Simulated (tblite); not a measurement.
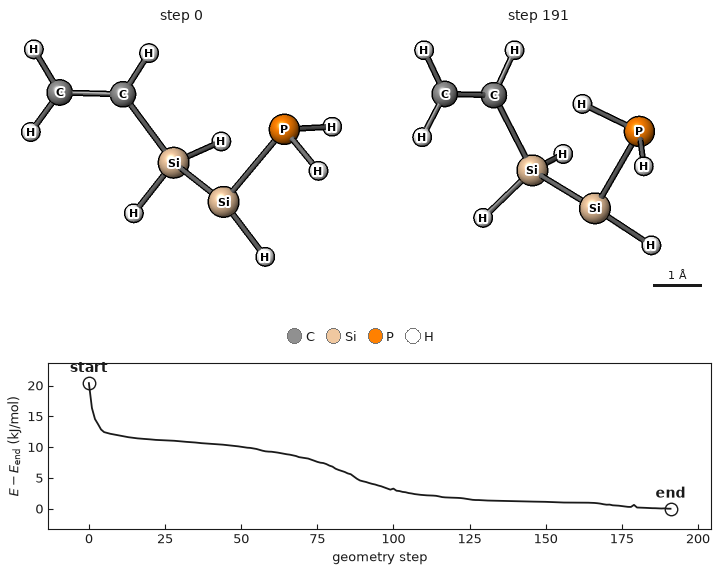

First and last geometry of a relaxation of C2H8PSi2 (multiplicity 2), with the history of the run. Style: ball-and-stick. Shown at a tilt.

Method: tblite 0.8.0, GFN2-xTB geometry optimisation, gas phase. 

Read the history and describe the run.

Answer. It converged. After 191 geometry steps the energy has fallen by 20.4 kJ/mol. An H atom moves most after the best rigid fit: 2.52 Å. By element the largest moves are H 2.52 Å, C 0.88 Å, Si 0.64 Å, P 0.30 Å. Some distances before and after: C–Si 1.842 → 1.883 Å, Si–Si 2.290 → 2.324 Å, H–P 1.412 → 1.384 Å, P–Si 2.219 → 2.240 Å. Bond angles that change, for instance: Si–Si–H 110.3° → 118.8°, P–Si–H 107.3° → 101.9°, C–Si–Si 110.5° → 106.3°. Among other motions, groups turn about P–Si by about 135°, C–Si by about 35°, Si–Si by about 30°.

Timing: the GFN2-xTB geometry optimisation behind this (13 atoms in its input) took 2.3 s of wall time on one thread of Arm Neoverse N1, with a peak memory of 0.18 GiB. The host was shared with other jobs.
